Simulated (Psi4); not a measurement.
# CH6AlFSi (SMILES C[SiH2][AlH][F]), step by step, part 3 of 3

Psi4 1.11. Earlier steps stand in the parts before.

## (5) The doublet anion: a single-point energy at UPBE0/def2-SVPD (density fitting) (run 4)

ch6alfsi.inp reads:

```
memory 1.6 GB

molecule {
  -1 2
  C      0.207971     1.535479    -0.552666
  Si    -0.493481     0.183914     0.569370
  Al     0.322162    -2.061221     0.004394
  F     -0.261199    -3.331499     0.947815
  H     -0.181667     2.522370    -0.263743
  H     -0.062576     1.359770    -1.604074
  H      1.305344     1.573895    -0.490705
  H     -1.991296     0.188658     0.491106
  H     -0.140536     0.479348     1.996977
  H      1.335339    -2.490822    -1.139114
  symmetry c1
}

set {
  basis def2-SVPD
  reference uks
}

energy('pbe0')
```

On the command line:

```sh
psi4 -i ch6alfsi.inp -o ch6alfsi.out -n 1
```

ch6alfsi.out, cut to the lines that bear on the results:

```text
[...]
  Running in c1 symmetry.
[...]
  Nuclear repulsion =  190.711044633667200
[...]
  Multiplicity = 2
[...]
  Nalpha       = 25
  Nbeta        = 24
[...]
    Number of basis functions: 139
[...]
   @DF-UKS iter   1:  -672.60469226417536   -5.46880e-01   5.52263e-03 ADIIS/DIIS
[...]
   @DF-UKS iter   9:  -672.90753643121263   -7.42576e-08   5.17765e-07 DIIS
[...]
   @S^2 Observed:                7.569441286E-01
[...]
  @DF-UKS Final Energy:  -672.90753643121263
   => Energetics <=
    Nuclear Repulsion Energy =            190.7110446336671998
    One-Electron Energy =               -1321.3056998138508789
    Two-Electron Energy =                 501.1824293790537013
    DFT Exchange-Correlation Energy =     -43.4953106300825922
    Empirical Dispersion Energy =           0.0000000000000000
    VV10 Nonlocal Energy =                  0.0000000000000000
    Total Energy =                       -672.9075364312126339
[...]
```

Wall time 19 s (1 thread of Intel Xeon Platinum 8375C at 2.90GHz (Ice Lake), shared host); peak memory 1 GiB.

## (6) The doublet anion: a geometry optimisation at UPBE0/def2-SVPD (density fitting) (run 5)

job.dat reads:

```
memory 1600 MB

molecule m {
  -1 2
  C
  Si 1 R2
  Al 2 R3 1 A3
  F 3 R4 2 A4 1 D4
  H 1 R5 2 A5 3 D5
  H 1 R6 5 A6 2 D6
  H 1 R7 5 A7 6 D7
  H 2 R8 1 A8 5 D8
  H 2 R9 8 A9 1 D9
  H 3 R10 4 A10 2 D10

  R2 = 1.891488
  R3 = 2.454608
  A3 = 113.19154
  R4 = 1.686404
  A4 = 116.43973
  D4 = -179.57004
  R5 = 1.099658
  A5 = 110.73324
  D5 = -179.91489
  R6 = 1.099785
  A6 = 107.90263
  D6 = 121.91957
  R7 = 1.099792
  A7 = 107.9024
  D7 = 116.17232
  R8 = 1.499866
  A8 = 109.70185
  D8 = 58.32701
  R9 = 1.499971
  A9 = 106.50026
  D9 = 118.61638
  R10 = 1.58704
  A10 = 114.83602
  D10 = 179.98171
  symmetry c1
}

set globals {
  basis        def2-SVPD
  reference    uks
  geom_maxiter 50
}

opt('pbe0')
```

On the command line:

```sh
psi4 job.dat job.out -n 1
```

job.out:

```text
Psi4 1.11 release

gradient() will perform analytic gradient computation.

   => Loading Basis Set <=

    Name: DEF2-SVPD
    Role: ORBITAL
    Keyword: BASIS

         ---------------------------------------------------------
                                   SCF
                              UKS Reference
                        1 Threads,   1525 MiB Core
         ---------------------------------------------------------

  ==> Geometry <==

    Molecular point group: c1
    Full point group: C1

    Geometry (in Angstrom), charge = -1, multiplicity = 2:

       Center              X                  Y                   Z               Mass
    ------------   -----------------  -----------------  -----------------  -----------------
         C            0.002206064972     1.171082038986    -2.413876520471    12.000000000000
         SI           0.002206064972     1.171082038986    -0.522388520471    27.976926534650
         AL           0.002206064972    -1.085177671491     0.444251305185    26.981538530000
[... 6 lines of this table left out ...]
         H            0.011957104024    -2.485339084617    -0.302842327521     1.007825032230

  Running in c1 symmetry.

  Rotational constants: A =      0.39758  B =      0.05775  C =      0.05182 [cm^-1]
  Rotational constants: A =  11919.23380  B =   1731.36492  C =   1553.62196 [MHz]
  Nuclear repulsion =  190.711070702624426

  Charge       = -1
  Multiplicity = 2
  Electrons    = 49
  Nalpha       = 25
  Nbeta        = 24

  ==> Algorithm <==

  SCF Algorithm Type is DF.
  DIIS enabled.
  MOM disabled.
  Fractional occupation disabled.
  Guess Type is SAD.
  Energy threshold   = 1.00e-08
  Density threshold  = 1.00e-08
  Integral threshold = 1.00e-12

  ==> Primary Basis <==

  Basis Set: DEF2-SVPD
    Blend: DEF2-SVPD
    Number of shells: 61
    Number of basis functions: 139
    Number of Cartesian functions: 147
    Spherical Harmonics?: true
    Max angular momentum: 2

  ==> DFT Potential <==

   => LibXC <=

    Version 7.1.2

   => Composite Functional: PBE0 <=

    PBE0 Hyb-GGA Exchange-Correlation Functional

    Deriv               =              1
    GGA                 =           TRUE
    Meta                =          FALSE

    Exchange Hybrid     =           TRUE
    MP2 Hybrid          =          FALSE

   => Exchange Functionals <=

    0.7500   Perdew, Burke & Ernzerhof

   => Exact (HF) Exchange <=

    0.2500               HF

   => Correlation Functionals <=

    1.0000   Perdew, Burke & Ernzerhof

   => LibXC Density Thresholds  <==

    XC_HYB_GGA_XC_PBEH:  1.00E-15

   => Molecular Quadrature <=

    Radial Scheme          =       TREUTLER
    Pruning Scheme         =           NONE
    Nuclear Scheme         =       TREUTLER

    Blocking Scheme        =         OCTREE
    BS radius alpha        =              1
    Pruning alpha          =              1
    Radial Points          =             75
    Spherical Points       =            302
    Total Points           =         217478
    Total Blocks           =           1704
    Max Points             =            256
    Max Functions          =            136
    Weights Tolerance      =       1.00E-15

   => Loading Basis Set <=

    Name: (DEF2-SVPD AUX)
    Role: JKFIT
    Keyword: DF_BASIS_SCF

  ==> Integral Setup <==

  DFHelper Memory: AOs need 0.078 GiB; user supplied 0.414 GiB.
  SCF_SUBTYPE=INCORE selected. In-core MEM_DF algorithm will be used.
  Using in-core AOs.

  ==> MemDFJK: Density-Fitted J/K Matrices <==

    J tasked:                   Yes
    K tasked:                   Yes
    wK tasked:                   No
    Memory [MiB]:               423
    Algorithm:                 Core
    Schwarz Cutoff:           1E-12
    Mask sparsity (%):       3.5298
    Fitting Condition:        1E-10

   => Auxiliary Basis Set <=

  Basis Set: (DEF2-SVPD AUX)
    Blend: DEF2-UNIVERSAL-JKFIT
    Number of shells: 162
    Number of basis functions: 516
    Number of Cartesian functions: 612
    Spherical Harmonics?: true
    Max angular momentum: 4

  Cached 100.0% of DFT collocation blocks in 0.704 [GiB].

  Minimum eigenvalue in the overlap matrix is 3.2731973073E-04.
  Reciprocal condition number of the overlap matrix is 3.7393658985E-05.
    Using symmetric orthogonalization.

  ==> Pre-Iterations <==

  SCF Guess: Superposition of Atomic Densities via on-the-fly atomic UHF (no occupation information).

   -------------------------
    Irrep   Nso     Nmo
   -------------------------
     A        139     139
   -------------------------
    Total     139     139
   -------------------------

  ==> Iterations <==

                           Total Energy        Delta E     RMS |[F,P]|

[... 1 line left out ...]
   @DF-UKS iter   1:  -672.60469220561049   -5.46879e-01   5.52263e-03 DIIS/ADIIS
[... 8 lines left out ...]
   @DF-UKS iter  10:  -672.90753642986681   -7.61827e-09   1.42146e-07 DIIS
[... 16 lines left out ...]
   @S   Observed:                5.000000000E-01
[... 55 lines left out ...]
    Total Energy =                       -672.9075364305724634
[... 267 lines left out ...]
    Weights Tolerance      =       1.00E-15
[... 59 lines left out ...]
   @DF-UKS iter   7:  -672.91264329152125   -1.15356e-08   1.77900e-07 DIIS
[... 16 lines left out ...]
   @S   Observed:                5.000000000E-01
[... 18 lines left out ...]
    Total Energy =                       -672.9126432933646811
[... 225 lines left out ...]
    Weights Tolerance      =       1.00E-15
[... 45 lines left out ...]
   @DF-UKS iter   7:  -672.91368056670797   -3.84255e-08   5.73445e-07 DIIS
[... 16 lines left out ...]
   @S   Expected:                5.000000000E-01
[... 18 lines left out ...]
    VV10 Nonlocal Energy =                  0.0000000000000000
[... 126 lines left out ...]
	  Convergence Criteria     1.00e-06 *    3.00e-04 *             o    1.20e-03 *             o
[... 144 lines left out ...]
   @DF-UKS iter   6:  -672.91833462883733   -4.30450e-06   2.50497e-06 DIIS
[... 16 lines left out ...]
   @S^2 Expected:                7.500000000E-01
[... 18 lines left out ...]
    DFT Exchange-Correlation Energy =     -43.4769482170823238
[... 121 lines left out ...]
	Measures of convergence in internal coordinates in au.
[... 149 lines left out ...]
   @DF-UKS iter   4:  -672.92386305601701   -1.16291e-04   3.80024e-05 DIIS
[... 8 lines left out ...]
  Energy and wave function converged.
[... 26 lines left out ...]
    One-Electron Energy =               -1318.3935628784272467
[... 73 lines left out ...]
    Weights Tolerance      =       1.00E-15
[... 191 lines left out ...]
   @DF-UKS iter   2:  -672.92529300394995   -1.05386e-04   2.37108e-04 DIIS/ADIIS
[... 8 lines left out ...]
   @DF-UKS iter  11:  -672.92571772974463   -7.16227e-12   5.17017e-09 DIIS
[... 26 lines left out ...]
    Nuclear Repulsion Energy =            187.9183931332963482
[... 31 lines left out ...]
 Dipole Z            :         10.0578644          -10.9505170           -0.8926526
[... 239 lines left out ...]
   @DF-UKS iter   1:  -672.92514149084434   -1.17204e-02   1.40968e-04 DIIS/ADIIS
[... 8 lines left out ...]
   @DF-UKS iter  10:  -672.92575458762690   -1.69507e-10   2.76760e-08 DIIS
[... 23 lines left out ...]
  @DF-UKS Final Energy:  -672.92575458764895
[... 34 lines left out ...]
 Dipole Y            :         -6.3263745            7.3130823            0.9867079
[... 137 lines left out ...]
   @DF-UKS iter   4:  -672.92674049543859   -9.13543e-06   8.64144e-06 DIIS
[... 16 lines left out ...]
   @Spin Contamination Metric:   2.527932808E-03
[... 18 lines left out ...]
    Two-Electron Energy =                 497.9295029040114287
[... 120 lines left out ...]
	                                 ==> Convergence Check <==
[... 144 lines left out ...]
   @DF-UKS iter   3:  -672.92678303935315   -9.26779e-06   1.16803e-05 DIIS
[... 16 lines left out ...]
   @Spin Contamination Metric:   2.528607487E-03
[... 18 lines left out ...]
    Two-Electron Energy =                 498.1792397269736625
[... 120 lines left out ...]
	                                 ==> Convergence Check <==
[... 133 lines left out ...]
   @DF-UKS iter   3:  -672.92679410449955   -2.33567e-06   6.64601e-06 DIIS
[... 16 lines left out ...]
   @S^2 Expected:                7.500000000E-01
[... 18 lines left out ...]
    DFT Exchange-Correlation Energy =     -43.4695301253306354
[... 121 lines left out ...]
	Measures of convergence in internal coordinates in au.
[... 132 lines left out ...]
   @DF-UKS iter   4:  -672.92679675595332   -1.58859e-07   1.35033e-06 DIIS
[... 16 lines left out ...]
   @S^2 Observed:                7.525265764E-01
[... 18 lines left out ...]
    Empirical Dispersion Energy =           0.0000000000000000
[... 125 lines left out ...]
	   Step    Total Energy     Delta E     Max Force     RMS Force      Max Disp      RMS Disp
[... 139 lines left out ...]
   @DF-UKS iter   5:  -672.92679710599270   -7.06245e-09   1.93615e-07 DIIS
[... 16 lines left out ...]
   @S   Observed:                5.000000000E-01
[... 55 lines left out ...]
    Total Energy =                       -672.9267971071774355
[... 10 lines left out ...]
Computation Completed

Properties will be evaluated at   0.000000,   0.000000,   0.000000 [a0]

Properties computed using the SCF density matrix

 Multipole Moments:

 ------------------------------------------------------------------------------------
     Multipole            Electronic (a.u.)      Nuclear  (a.u.)        Total (a.u.)
 ------------------------------------------------------------------------------------

 L = 1.  Multiply by 2.5417464519 to convert [e a0] to [Debye]
 Dipole X            :         -1.3938056            1.3913769           -0.0024287
 Dipole Y            :         -6.4695690            7.4752317            1.0056628
 Dipole Z            :          9.8102013          -10.6370943           -0.8268929
 Magnitude           :                                                    1.3019660

 ------------------------------------------------------------------------------------

	total time  =         14 seconds =       0.23 minutes

         ------------------------------------------------------------
                                   SCF GRAD
         ------------------------------------------------------------

  ==> Geometry <==

    Molecular point group: c1
    Full point group: C1

    Geometry (in Angstrom), charge = -1, multiplicity = 2:

       Center              X                  Y                   Z               Mass
    ------------   -----------------  -----------------  -----------------  -----------------
         C            0.014906490303     1.172486730605    -2.428131476966    12.000000000000
         SI           0.014906490303     1.172486730605    -0.506804226572    27.976926534650
         AL           0.014906490303    -1.150401572669     0.414552412690    26.981538530000
[... 6 lines of this table left out ...]
         H            1.386185744707    -1.938771515897    -0.001520993476     1.007825032230

  Nuclear repulsion =  187.853579313698873

   => Molecular Quadrature <=

    Radial Scheme          =       TREUTLER
    Pruning Scheme         =           NONE
    Nuclear Scheme         =       TREUTLER

    Blocking Scheme        =         OCTREE
    BS radius alpha        =              1
    Pruning alpha          =              1
    Radial Points          =             75
    Spherical Points       =            302
    Total Points           =         217568
    Total Blocks           =           1683
    Max Points             =            256
    Max Functions          =            137
    Weights Tolerance      =       1.00E-15

  -Total Gradient:
     Atom            X                  Y                   Z
    ------   -----------------  -----------------  -----------------
       1       -0.000028784896    -0.000031160250    -0.000011903665
       2       -0.000017513082     0.000042704753     0.000027695981
       3       -0.000023539922     0.000026462203     0.000084138162
[... 6 lines of this table left out ...]
      10        0.000018704761    -0.000001243421     0.000000097186

	total time  =          5 seconds =       0.08 minutes

    			-----------------------------------------

    			 OPTKING 3.0: for geometry optimizations

    			        with contributions from

    			-----------------------------------------

	                            ===> Fragment 1 <==

	 Z (Atomic Numbers)          Masses                          Geom
	       6.000000            12.000000          0.02816918  2.21567881 -4.58850349
	      14.000000            27.976927          0.02816918  2.21567881 -0.95772119
	      13.000000            26.981539          0.02816918 -2.17394391  0.78339052
[... 6 lines of this table left out ...]
	       1.000000             1.007825          2.61951142 -3.66374718 -0.00287426

	 - Coordinate -           - BOHR/RAD -       - ANG/DEG -
	 R(1,2)           =         3.630782           1.921327
	 R(1,5)           =         2.081428           1.101444
	 R(1,6)           =         2.080995           1.101215
[... 35 lines of this table left out ...]
	 D(9,2,3,10)      =        -1.004913         -57.577255

	        --- Internal Coordinate Step in ANG or DEG, aJ/ANG or AJ/DEG ---
	-------------------------------------------------------------------------------
	           Coordinate      Previous         Force          Change          New
	           ----------      --------        ------          ------        ------
	               R(1,2)       1.92133       -0.00007       -0.00001       1.92132
	               R(1,5)       1.10144       -0.00004       -0.00001       1.10144
	               R(1,6)       1.10122        0.00006        0.00001       1.10123
[... 35 lines of this table left out ...]
	          D(9,2,3,10)     -57.57725       -0.00000        0.17200     -57.40525
	-------------------------------------------------------------------------------

	                                 ==> Convergence Check <==

	Measures of convergence in internal coordinates in au.

	Criteria marked as inactive (o), active & met (*), and active & unmet ( ).

	----------------------------------------------------------------------------------------------
	   Step    Total Energy     Delta E     Max Force     RMS Force      Max Disp      RMS Disp
	----------------------------------------------------------------------------------------------
	  Convergence Criteria     1.00e-06 *    3.00e-04 *             o    1.20e-03 *             o
	----------------------------------------------------------------------------------------------
	    13    -672.92679711   -3.10e-07 *    8.80e-05 *    2.50e-05 o    4.11e-03      1.47e-03 o  ~
	----------------------------------------------------------------------------------------------

Next Geometry in Ang
	Fragment 1 (Ang)

	    C   0.0144533973   1.1730271488  -2.4284797587
	   Si   0.0162256073   1.1722389327  -0.5071642681
	   Al   0.0161256950  -1.1509237686   0.4136906969
[... 6 lines of this table left out ...]
	    H   1.3886416737  -1.9392452506   0.0019412372

    Final optimized geometry and variables:
    Molecular point group: c1
    Full point group: C1

    Geometry (in Angstrom), charge = -1, multiplicity = 2:

    C
    SI            1          R2
    AL            2          R3      1          A3
    F             3          R4      2          A4      1          D4
    H             1          R5      2          A5      3          D5
    H             1          R6      5          A6      2          D6
    H             1          R7      5          A7      6          D7
    H             2          R8      1          A8      5          D8
    H             2          R9      8          A9      1          D9
    H             3         R10      4         A10      2         D10

    A10       =  108.9894130588
    A3        =  111.6353898769
    A4        =  111.0249323084
    A5        =  112.4338986610
    A6        =  108.2543402555
    A7        =  108.0182572902
    A8        =  104.2670882013
    A9        =  101.2664698587
    D10       =  122.2520393592
    D4        = -175.0657844969
    D5        =  178.0704901060
    D6        =  122.0577871395
    D7        =  115.8338032731
    D8        =   54.0689854848
    D9        =  107.2571041410
    R10       =    1.6355583268
    R2        =    1.9213272504
    R3        =    2.4989414011
    R4        =    1.7468773385
    R5        =    1.1014442367
    R6        =    1.1012153114
    R7        =    1.1016226694
    R8        =    1.5174351434
    R9        =    1.5247228438

    Psi4 run time: 0:04:51.50

[set-up sections that repeat, and orbital energies of the middle runs, are left out above]
```

On the terminal:

```text
Optimizer: Optimization complete!
```

It took 4.9 min on 1 thread of Intel Xeon Platinum 8375C at 2.90GHz (Ice Lake), shared host; peak memory 1.2 GiB.

Step by step:

```csv
step,energy from the first frame kept (eV),largest force (eV/Å)
0,0.0000,1.6452
1,-0.1390,0.6795
2,-0.1672,0.1586
3,-0.2938,0.9703
4,-0.4452,0.6033
5,-0.4947,0.3029
6,-0.4957,0.4620
7,-0.5193,0.0716
8,-0.5226,0.0607
9,-0.5238,0.0212
10,-0.5241,0.0132
11,-0.5241,0.0063
12,-0.5241,0.0047
```

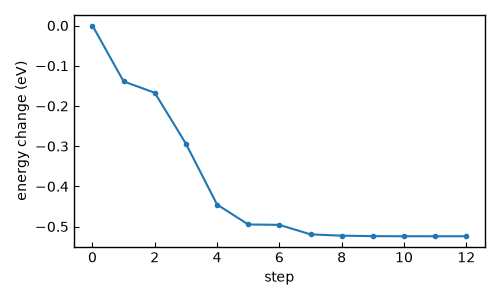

Energy along the run.

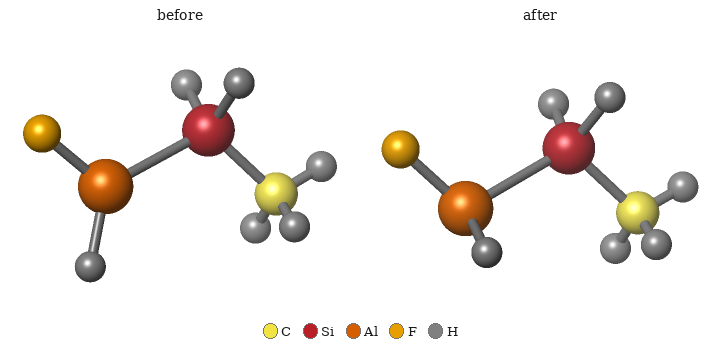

Before and after, at one scale.

After the run. Bond lengths: C1–Si2 1.921 Å, Si2–Al3 2.499 Å, Al3–F4 1.747 Å, C1–H5 1.101 Å, C1–H6 1.101 Å, C1–H7 1.102 Å, Si2–H8 1.517 Å, Si2–H9 1.525 Å, Al3–H10 1.636 Å. Some angles: C1–Si2–Al3 111.6°, Si2–Al3–F4 111.0°, C1–Si2–H8 104.3°, C1–Si2–H9 103.5°, Al3–Si2–H8 114.4°, Al3–Si2–H9 120.0°, Si2–C1–H5 112.4°, Si2–C1–H6 110.3°, Si2–C1–H7 110.4°, Si2–Al3–H10 110.7°.

## (7) Summary of results

This closing draws on all 3 parts.

```
                                                               quantity          value
                         run 1, PBE0/def2-SVPD: total energy at the end  -672.90081 Eh
                                   run 1, PBE0/def2-SVPD: dipole moment         2.58 D
                                     run 1, PBE0/def2-SVPD: HOMO energy       -7.61 eV
                                     run 1, PBE0/def2-SVPD: LUMO energy       -1.73 eV
                                   run 1, PBE0/def2-SVPD: HOMO–LUMO gap        5.88 eV
                                    doublet cation, run 2: total energy  -672.54662 Eh
              doublet cation, run 2: HOMO energy (highest over α and β)      -14.60 eV
               doublet cation, run 2: LUMO energy (lowest over α and β)      -11.62 eV
                                            doublet cation, run 2: ⟨S²⟩          0.758
                         doublet cation, run 3: total energy at the end  -672.57363 Eh
              doublet cation, run 3: HOMO energy (highest over α and β)      -13.03 eV
               doublet cation, run 3: LUMO energy (lowest over α and β)       -9.81 eV
                                            doublet cation, run 3: ⟨S²⟩          0.754
                                     doublet anion, run 4: total energy  -672.90754 Eh
               doublet anion, run 4: HOMO energy (highest over α and β)        1.50 eV
                doublet anion, run 4: LUMO energy (lowest over α and β)        3.63 eV
                                             doublet anion, run 4: ⟨S²⟩          0.757
                          doublet anion, run 5: total energy at the end  -672.92680 Eh
               doublet anion, run 5: HOMO energy (highest over α and β)        0.27 eV
                doublet anion, run 5: LUMO energy (lowest over α and β)        3.11 eV
                                             doublet anion, run 5: ⟨S²⟩          0.753
 adiabatic electron affinity (to the doublet anion, no zero-point term)       0.707 eV
adiabatic ionisation energy (to the doublet cation, no zero-point term)       8.903 eV
```

What this shows: The adiabatic electron affinity (to the doublet anion, no zero-point term) is 0.71 eV (16.3 kcal/mol). The adiabatic ionisation energy (to the doublet cation, no zero-point term) is 8.90 eV (205 kcal/mol). The optimisation (run 1, PBE0/def2-SVPD) took 7 steps and changed the energy by -0.019 eV. The optimisation (doublet cation, run 3) took 15 steps and changed the energy by -0.735 eV. The HOMO (doublet anion, run 4) lies at positive energy, 1.50 eV; only total energies tell whether the electron is bound. The optimisation (doublet anion, run 5) took 13 steps and changed the energy by -0.524 eV.
